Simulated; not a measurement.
# SrHfO3 (model cell, started as cubic perovskite with Hf in the octahedra): following an unstable mode, part 3 of 3

Which phase does SrHfO3 (model cell, started as cubic perovskite with Hf in the octahedra) fall into along its unstable mode, and how much energy does it gain?

DFT PBEsol, scalar-relativistic, plane waves, PAW; PAW set soft_1.

So far. Step 5 (Energy along the mode, all amplitudes (two of the runs …): The lowest of the steps tried is at 0.32 Å, 34.3 meV/atom below the parent; the bottom of the well need not coincide with a step. Step 7 (The new phase in its own primitive cell): The largest force component left is 0.041 meV/Å and the pressure is -0.006 GPa, within the tolerances set. The cell now holds 13.54 Å³/atom. The relaxed cell has a = 5.780, c = 14.042 Å (conventional setting).

The structure was built from a prototype and need not be the compound's stable phase.

### 8. Modes of the new phase, k-mesh 6×6×6

A relaxed structure may still be a saddle point, so its zone-centre modes are computed. The response to a homogeneous field gives the Born charges and the dielectric tensor.

The input, input.yaml:

```yaml
crystal:
  lattice:
    - [2.8897835518, 1.6684173115, 4.6806949058]
    - [-2.8897835518, 1.6684173115, 4.6806949058]
    - [0.0, -3.336834623, 4.6806949058]
  atoms:
    - { symbol: Sr, position: [0.75, 0.75, 0.75] }
    - { symbol: Sr, position: [0.25, 0.25, 0.25] }
    - { symbol: Hf, position: [0.5, 0.5, 0.5] }
    - { symbol: Hf, position: [0.0, 0.0, 0.0] }
    - { symbol: O, position: [0.18355508, 0.75, 0.31644492] }
    - { symbol: O, position: [0.81644492, 0.25, 0.68355508] }
    - { symbol: O, position: [0.31644492, 0.18355508, 0.75] }
    - { symbol: O, position: [0.68355508, 0.81644492, 0.25] }
    - { symbol: O, position: [0.25, 0.68355508, 0.81644492] }
    - { symbol: O, position: [0.75, 0.31644492, 0.18355508] }
kpoints:
  mp_grid: { grid: [6, 6, 6] }
hamiltonian:
  xc: pbesol
  pseudopotentials: { kind: paw, paw: { folder: soft_1 }, xc_functional: pbe }
scf:
  occupations: { method: fixed }
output:
  eigenvalues: true
phonons:
  method: dfpt
  dielectric: true
  rigid_motions: translations
```

Command:

```sh
dft run input.yaml --threads 4 --pin off --max-ram 16384MiB --backend cpu --events-out ev --progress --plain --runs-dir out
```

Numbers of over 12 decimals in the logs are rounded to 6 here.

Log:

```text
[...]
Crystal: 10 atoms, lattice volume = 135.404 Å³
Basis set: ecut = 420 eV, 2685 PW (Γ), exchange–correlation on 80×80×80 points (8 copies of the dense FFT grid, shifted against one another)
Bands: 65, of which v1, the nominal top of the filled ones, is band 54 counted from 1 (53 counted from 0)
Symmetry: 12 space group operations
k-points: 112 of 216 (irreducible under 1 space group operation, time reversal used)
[...]
SCF iter   1: F=—  HF=-41568.322517 eV  |F-HF|=—  |Δ(HF+E_count)|=         —  Δρ=9.16e-2  dr2=9.04e0  ethr=3.10e-3  ⟨swp⟩=5.2  Hψ=25076  notcnv=0  defer=811
[...]
SCF iter  12: F=-41565.963764 eV  HF=-41565.963764 eV  |F-HF|=4.37e-11  |Δ(HF+E_count)|=  1.46e-11  Δρ=1.58e-7  dr2=2.45e-11  ethr=1.00e-12  ⟨swp⟩=19.1  Hψ=57283  notcnv=0
SCF 1 converged in 12 iterations: F = -41565.963764 eV  dr2 = 2.45e-11
[...]
NSCF: frozen V_eff on 6 k-points
DFPT response loops at Γ: preconditioner auto → none (the input reference at scf.mixing.eps_inf says where Resta's filter doesn't serve); β = 0.50; Broyden in place of MSR1
SCF converged after 12 iterations
Free energy (F): -41565.963764 eV
[...]
Internal energy: -41565.963764 eV  (E = F + TS)
E sigma→0 (E₀):  -41565.963764 eV
Fermi energy:    10.349027 eV
[...]
--- Band table (eV; the first three rows and the last of 112) ---
  k-point 0: bands = [... 50 lower, 10.0585, 10.1749, 10.1749, 10.3490, 14.4175, 14.5330, 14.5330, 15.6233, ... 7 higher]
  k-point 1: bands = [... 50 lower, 9.9971, 10.1198, 10.1492, 10.2161, 14.7097, 14.8167, 14.8193, 16.0392, ... 7 higher]
  k-point 2: bands = [... 50 lower, 9.7862, 10.0075, 10.0835, 10.1156, 15.3461, 15.4719, 15.5493, 16.7135, ... 7 higher]
  k-point 111: bands = [... 50 lower, 9.6672, 9.6672, 9.7534, 9.7534, 16.2359, 16.2359, 16.2516, 16.2516, ... 7 higher]
--- Phonons (Γ-DFPT): 6 representative perturbations + reference, on 112 of 216 k-points (Σ response iterations 25) ---
  k mesh reduced under 1 symmetry operation, with k and −k counted as one. Each operation leaves every solved perturbation unchanged. A smaller set is not considered because the run solves the response to a homogeneous field
  ASR residual: 1.151e-4 → 0.000e0 eV/Å²; symmetrization residual: 4.248e-5 eV/Å²
  ASR residual per site (eV/Å²): 7.27e-5 7.27e-5 4.69e-5 4.69e-5 1.15e-4 1.15e-4 1.15e-4 1.15e-4 1.15e-4 1.15e-4
  Γ frequencies (cm⁻¹): -41.63 -41.63 0.00 0.00 0.00 39.22 84.65 120.60 120.60 163.79 163.79 173.18 173.18 189.22 208.13 208.13 214.14 255.45 266.79 266.79 308.91 361.20 405.91 405.91 516.40 542.23 542.23 593.34 593.34 811.17
  ε∞ (high-frequency dielectric tensor):
        4.516026    -0.000000     0.000000
       -0.000000     4.516026     0.000000
       -0.000000     0.000000     4.386129
  softest optical mode at Γ: -41.63 cm⁻¹; the repairs (sum rule, projections) moved no ω² at Γ by more than (4.88 cm⁻¹)²
  Born effective charges Z* (e; rows j = field, columns β = displacement):
    site 0:
         2.57896   -0.00000   -0.00000
        -0.00000    2.57896    0.00000
         0.00000    0.00000    2.40380
    site 1:
         2.57896   -0.00000   -0.00000
        -0.00000    2.57896    0.00000
         0.00000    0.00000    2.40380
    site 2:
         5.78597    0.37905   -0.00000
        -0.37905    5.78597    0.00000
         0.00000   -0.00000    5.55091
    site 3:
         5.78597   -0.37905    0.00000
         0.37905    5.78597    0.00000
         0.00000   -0.00000    5.55091
    site 4:
        -3.19022    0.69612   -1.07039
         0.69612   -2.38641    0.61799
        -1.11994    0.64660   -2.65157
    site 5:
        -3.19022    0.69612   -1.07039
         0.69612   -2.38641    0.61799
        -1.11994    0.64660   -2.65157
    site 6:
        -1.98450   -0.00000    0.00000
        -0.00000   -3.59212   -1.23598
         0.00000   -1.29320   -2.65157
    site 7:
        -1.98450   -0.00000    0.00000
        -0.00000   -3.59212   -1.23598
         0.00000   -1.29320   -2.65157
    site 8:
        -3.19022   -0.69612    1.07039
        -0.69612   -2.38641    0.61799
         1.11994    0.64660   -2.65157
    site 9:
        -3.19022   -0.69612    1.07039
        -0.69612   -2.38641    0.61799
         1.11994    0.64660   -2.65157
  Z* charge neutrality: 5.928e-5 e pre-enforcement
  k-mesh period / interband length: 34.5 Å / 1.58 Å = 21.79 at k = (0.0000, 0.0000, 0.0000), direct gap 4.068 eV — 14 or more, which is no proof of convergence
  optical modes at Γ without the LO–TO term, one row a degenerate level:
      ω (cm⁻¹)  modes    IR ((D/Å)²/amu)
        -41.63      2             0.0000
         39.22      1            20.8089
         84.65      1             0.0000
        120.60      2            13.5881
        163.79      2             0.0000
        173.18      2            29.0764
        189.22      1            27.8545
[...]
optical modes at Γ + LO–TO along q̂ = [1.0000, 0.0000, 0.0000]:
      ω (cm⁻¹)  modes    IR ((D/Å)²/amu)
[...]
optical modes at Γ + LO–TO along q̂ = [0.0000, 1.0000, 0.0000]:
      ω (cm⁻¹)  modes    IR ((D/Å)²/amu)
[...]
optical modes at Γ + LO–TO along q̂ = [0.0000, 0.0000, 1.0000]:
      ω (cm⁻¹)  modes    IR ((D/Å)²/amu)
[...]
208.13      2             8.4040
        214.14      1             0.0000
        255.45      1             0.0000
        266.79      2            70.3734
        308.91      1             0.0000
        340.74      1            10.2486
        361.20      1             0.0000
        405.91      2             0.0000
        542.23      2            61.8785
        593.34      2             0.0000
        695.73      1            75.6652
        811.17      1             0.0000
```

The job ended after 7.8 min (4 threads of Arm Neoverse V1, shared host; peak memory 3.8 GiB).

Numbers from this step:

| Property | Result |
| --- | --- |
| sum-rule residual before enforcement | 1.15e-4 eV/Å² |
| miss of the charge sum rule | 5.93e-5 e |
| point group | -3m |
| highest optical mode at the zone centre (no LO-TO term) | 811.2 cm⁻¹ |
| lowest optical zone-centre mode | -41.63 cm⁻¹ |
| mean high-frequency dielectric constant | 4.473 |
| largest Born charge (third of the trace) | 5.708 e |
| top of the zone-centre spectrum with the field | 811.2 cm⁻¹ |

Without the LO-TO term. Patterns of degenerate modes are one choice out of their space. Modes at Γ, with each element's share of the kinetic energy (negative means imaginary):

```tsv
mode	frequency (cm⁻¹)	symmetry	Sr %	Hf %	O %
1	-41.6	Eg	18	0	82
2	-41.6	Eg	18	0	82
3	0.0	acoustic	28	57	15
4	0.0	acoustic	28	57	15
5	0.0	acoustic	28	57	15
6	39.2	A2u	58	5	37
7	84.7	A2g	97	0	3
8	120.6	Eu	47	10	43
9	120.6	Eu	47	10	43
10	163.8	Eg	82	0	18
11	163.8	Eg	82	0	18
12	173.2	Eu	13	42	45
13	173.2	Eu	13	42	45
14	189.2	A2u	14	37	49
15	208.1	Eu	11	58	31
16	208.1	Eu	11	58	31
17	214.1	A1u	0	97	3
18	255.4	A1g	0	0	100
19	266.8	Eu	1	32	66
20	266.8	Eu	1	32	66
21	308.9	A1u	0	3	97
22	361.2	A2g	3	0	97
23	405.9	Eg	0	0	100
24	405.9	Eg	0	0	100
25	516.4	A2u	0	1	99
26	542.2	Eu	0	1	99
27	542.2	Eu	0	1	99
28	593.3	Eg	0	0	100
29	593.3	Eg	0	0	100
30	811.2	A2g	0	0	100
```

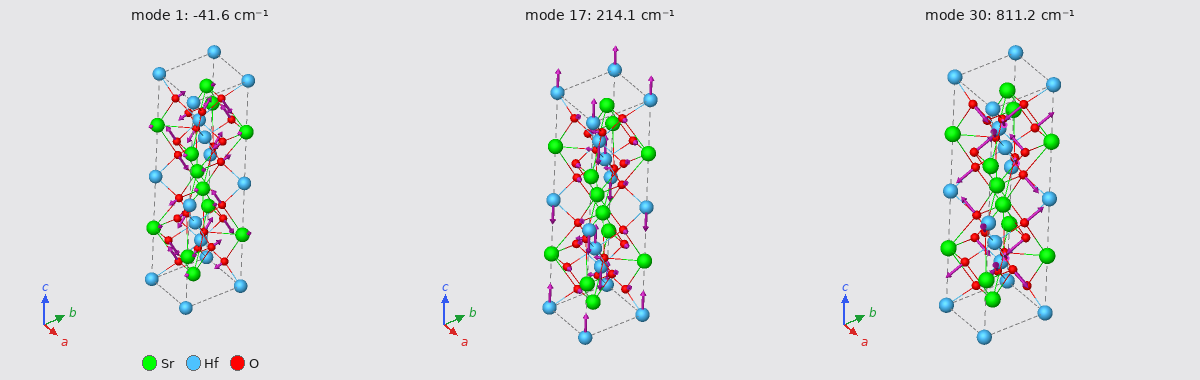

Displacement patterns of modes 1, 17 and 30 at Γ; arrows are exaggerated. Bonds to atoms that aren't drawn are left out. Some periodic images of atoms are drawn too.

Optical modes at the zone centre, without and with the macroscopic field of the longitudinal modes; each column is sorted by frequency, so a row need not hold one and the same mode. Modes with and without the field, by row:

```tsv
rank among optical modes	no field (cm⁻¹)	q along (1, 0, 0) (cm⁻¹)	q along (0, 0, 1) (cm⁻¹)
1	-41.6	-41.6	-41.6
2	-41.6	-41.6	-41.6
3	39.2	39.2	84.7
4	84.7	84.7	117.6
5	120.6	120.6	120.6
6	120.6	131.9	120.6
7	163.8	163.8	163.8
8	163.8	163.8	163.8
9	173.2	173.2	173.2
10	173.2	189.2	173.2
11	189.2	194	208.1
12	208.1	208.1	208.1
13	208.1	214.1	214.1
14	214.1	218.9	255.4
15	255.4	255.4	266.8
16	266.8	266.8	266.8
17	266.8	308.9	308.9
18	308.9	361.2	340.7
19	361.2	405.9	361.2
20	405.9	405.9	405.9
21	405.9	412.4	405.9
22	516.4	516.4	542.2
23	542.2	542.2	542.2
24	542.2	593.3	593.3
25	593.3	593.3	593.3
26	593.3	706.9	695.7
27	811.2	811.2	811.2
```

Born charge (rows field, columns displacement) (e), principal values of the symmetric part by kind of site:

```tsv
atom	atoms with these values	low	middle	high	mean
Sr1	2	2.40	2.58	2.58	2.52
Hf3	2	5.55	5.79	5.79	5.71
O5	6	-4.47	-1.98	-1.77	-2.74
```

In full for Sr1:

```
2.58 0.00 0.00
0.00 2.58 0.00
0.00 0.00 2.40
```

High-frequency dielectric tensor:

```
4.52 0.00 0.00
0.00 4.52 0.00
0.00 0.00 4.39
```

Transverse modes; imaginary modes are left out. Infrared lines, with heights relative to the strongest:

```tsv
position (cm⁻¹)	label	relative intensity
39	A2u	30
85	A2g	0.0
121	Eu	19
164	Eg	0.0
173	Eu	41
189	A2u	40
208	Eu	12
214	A1u	0.0
255	A1g	0.0
267	Eu	100
309	A1u	0.0
361	A2g	0.0
406	Eg	0.0
516	A2u	53
542	Eu	88
593	Eg	0.0
811	A2g	0.0
```

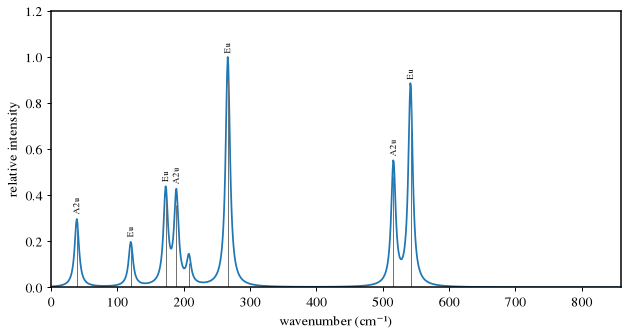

The infrared spectrum, broadened with Lorentzians of width 8 cm⁻¹; bars mark the lines.

Before it was imposed, the acoustic sum rule was missed by 1.2e-4 eV/Å² and the charge sum rule by 5.9e-5 e. Small misses are needed for a sound result but don't prove that mesh and cutoff are converged. The lowest optical mode is imaginary, 41.6i cm⁻¹, so the energy falls along it.

### 9. Outcome

| Quantity | Value |
| --- | --- |
| unstable mode of the parent | q = (-0.5, -0.5, -0.5), 176i cm⁻¹ |
| depth at the lowest point sampled | 34.3 meV/atom |
| largest atomic shift at that point | 0.32 Å |
| space group reached (within 0.01 Å) | R-3c |
| energy gained over the parent (first relaxation, on the mesh of the frozen mode) | 40.3 meV/atom |
| volume per atom, phase reached | 13.5 Å³ |
| gap on the k-mesh, phase reached | 4.07 eV |
| lowest optical zone-centre mode, phase reached | -41.6 cm⁻¹ |
| highest optical mode at the zone centre (no LO-TO term), phase reached | 811 cm⁻¹ |

**Reading.** Along this mode the structure falls into R-3c, 40.3 meV/atom below the parent. At the parent's cell the well is 34.32 meV/atom deep on the steps tried, with its lowest point at a shift of 0.32 Å. Relaxing atoms and cell changes the gain by +5.94 meV/atom against the lowest step (energies at zero smearing). The new phase still has an imaginary mode at the zone centre of its cell, so it is a saddle point on the way to a lower structure. Of the 4 patterns followed to their end from this parent, this one ends 2.22 meV/atom above the lowest, Imma. Each path keeps the symmetry of its pattern, so a lower phase may lie along a pattern not tried. Spin-orbit coupling is left out, which can matter for the heavy elements here. The PAW files were made for PBE and serve the other functionals too. The starting cell was built on a prototype and not taken from a measurement, so the phase need not exist.

[Logs are printed without paths, hosts, clocks, repeated set-up lines and the standing remarks that a program may print on its own settings, such as how far it seeks lower states.]

[Hosts, paths, dates, database ids (printed as entryN), source tags and the programs' standing remarks are cut or masked in the printed files.]
